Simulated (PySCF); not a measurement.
# Run report: C2H3F3O3S, NMR shielding calculation

System: C2H3F3O3S.
Method: GIAO WP04/pcSseg-1 NMR shielding, non-relativistic, IEF-PCM chloroform (PySCF 2.14.0).

The geometry comes from this level: PBE0-D3(BJ)/def2-SVP. Figures and captions count atoms from 1; the log counts them from 0 in places.

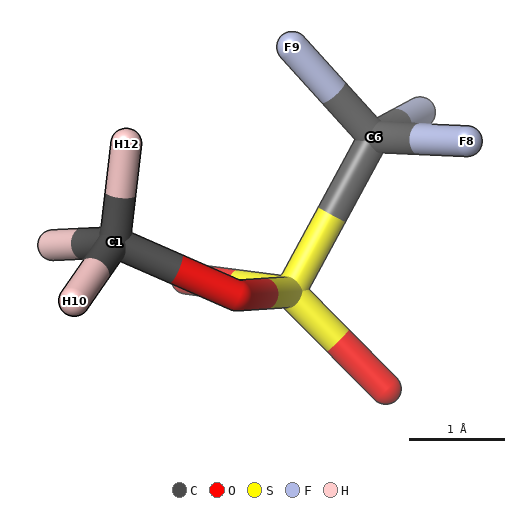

The structure as given in the input (stick view, seen at a tilt; atoms are numbered from 1 in the order of the input). Bond lengths as drawn: C–F 1.32 to 1.33 Å, C–H 1.10 Å, C–O 1.43 Å, C–S 1.86 Å and O–S 1.44 to 1.60 Å.

**Input**
```
{"job": {"xc": "WP04", "basis": "pcSseg-1", "solvent": "chloroform", "kind": "nmr", "pop": true}, "charge": 0, "multiplicity": 1}
C     -1.725344     0.542720    -0.377744
O     -0.846346     0.231115     0.708158
S      0.264657    -0.909981     0.535824
O      0.635640    -1.332016     1.858275
O     -0.108685    -1.820339    -0.523273
C      1.661305     0.125142    -0.112543
F      2.680574    -0.659185    -0.396176
F      2.020265     1.013425     0.789184
F      1.264877     0.750349    -1.212486
H     -2.684710     0.820957     0.074689
H     -1.856372    -0.331921    -1.028854
H     -1.319782     1.387115    -0.952057
```

The first line tells a small driver script what to run in PySCF; the rest is the geometry in Å.

Launch command:
```bash
OMP_NUM_THREADS=1 python <driver script> task.json out
```

**Log**
```
coarse grid: 12176 points
cycle   1  E = -1015.3295456449  dE =  2.422e+00  |g| = 2.070e+00  |ddm| = 3.463e+00
cycle   2  E = -1012.7079722521  dE =  2.622e+00  |g| = 4.337e+00  |ddm| = 3.712e+00
cycle   3  E = -1015.9868850475  dE = -3.279e+00  |g| = 4.461e-01  |ddm| = 2.988e+00
cycle   4  E = -1016.0065715192  dE = -1.969e-02  |g| = 3.198e-01  |ddm| = 5.054e-01
cycle   5  E = -1016.0221951392  dE = -1.562e-02  |g| = 9.839e-02  |ddm| = 2.270e-01
cycle   6  E = -1016.0239444587  dE = -1.749e-03  |g| = 1.554e-02  |ddm| = 7.112e-02
cycle   7  E = -1016.0239774136  dE = -3.295e-05  |g| = 5.783e-03  |ddm| = 1.154e-02
cycle   8  E = -1016.0239827583  dE = -5.345e-06  |g| = 1.008e-03  |ddm| = 3.355e-03
final grid: 118720 points
cycle   9  E = -1016.1642038068  dE = -5.471e-05  |g| = 1.051e-02  |ddm| = 2.417e-02
cycle  10  E = -1016.1641710856  dE =  3.272e-05  |g| = 1.732e-02  |ddm| = 1.450e-02
cycle  11  E = -1016.1642219265  dE = -5.084e-05  |g| = 2.017e-03  |ddm| = 1.006e-02
cycle  12  E = -1016.1642226976  dE = -7.711e-07  |g| = 3.820e-04  |ddm| = 1.528e-03
cycle  13  E = -1016.1642227114  dE = -1.382e-08  |g| = 2.530e-04  |ddm| = 3.641e-04
cycle  14  E = -1016.1642227230  dE = -1.165e-08  |g| = 4.246e-05  |ddm| = 1.738e-04
cycle  15  E = -1016.1642227233  dE = -2.512e-10  |g| = 2.165e-05  |ddm| = 3.518e-05
```

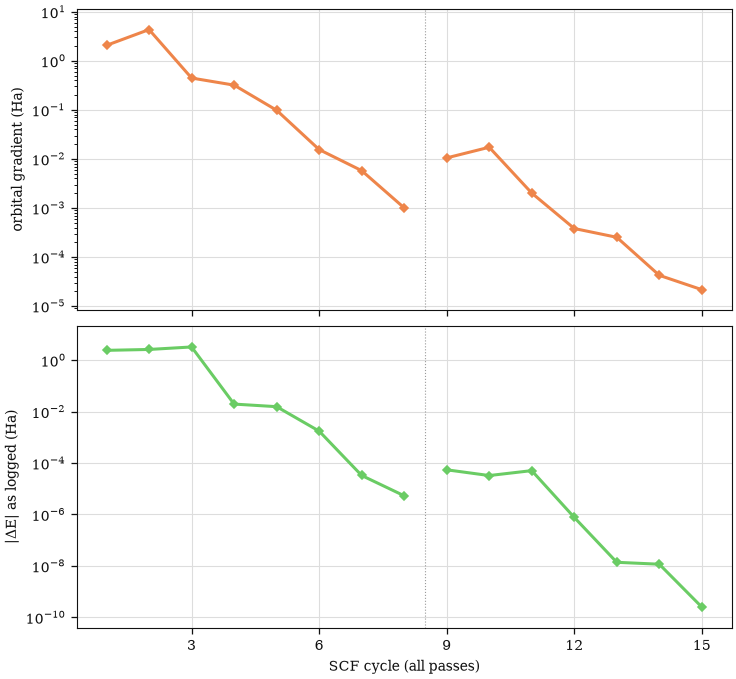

Convergence of the self-consistent field: orbital gradient and size of the energy change against the SCF cycle. The dotted line marks the change from a coarse to the final integration grid. The first 8 cycles use a coarse grid, the final grid takes over at cycle 9, and the field converges after 15 cycles in all.

```
converged SCF energy = -1016.1642227233

GIAO shielding tensors (ppm)
atom      isotropic    diamagn.    paramagn.     s11        s22        s33       span
  0 C      110.359     246.660    -136.301     76.003     85.517    169.559     93.556
  1 O      140.403     405.994    -265.591     20.336     99.084    301.789    281.453
  2 S      151.474    1055.343    -903.870    -15.325    105.698    364.049    379.374
  3 O      109.535     398.872    -289.337     68.885    106.579    153.141     84.256
  4 O      110.099     402.186    -292.086     73.477    112.766    144.054     70.576
  5 C       42.436     249.102    -206.667     34.401     44.637     48.269     13.868
  6 F      257.986     471.577    -213.591    194.574    230.950    348.434    153.861
  7 F      258.055     474.801    -216.747    195.683    229.227    349.254    153.571
  8 F      255.496     478.580    -223.084    192.923    221.788    351.777    158.854
  9 H       27.406      27.686      -0.279     23.473     25.088     33.658     10.185
 10 H       27.144      30.056      -2.912     23.725     25.832     31.875      8.150
 11 H       27.601      30.486      -2.885     23.279     26.460     33.063      9.785
```

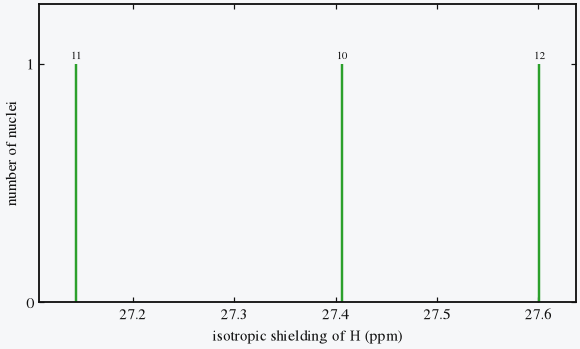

Isotropic shieldings of the hydrogen nuclei in this fixed geometry, labelled by atom number; shielding grows to the right, so chemical shift grows to the left. The least shielded is H11 (27.1 ppm), the most shielded H12 (27.6 ppm).

**Summary**

```tsv
quantity	value
outcome	converged
total energy	−1016.164223 hartree
HOMO	−10.97 eV
LUMO	−2.02 eV
dipole moment	4.19 D
isotropic shielding, C	42.4 to 110.4 ppm
isotropic shielding, O	109.5 to 140.4 ppm
isotropic shielding, S	151.5 ppm
isotropic shielding, F	255.5 to 258.1 ppm
isotropic shielding, H	27.1 to 27.6 ppm
hardware	1 CPU thread, shared host
wall time	24 s
peak memory	1.1 GiB
```

Hardware used: one thread of Arm Neoverse V1. The machine was shared with other jobs.
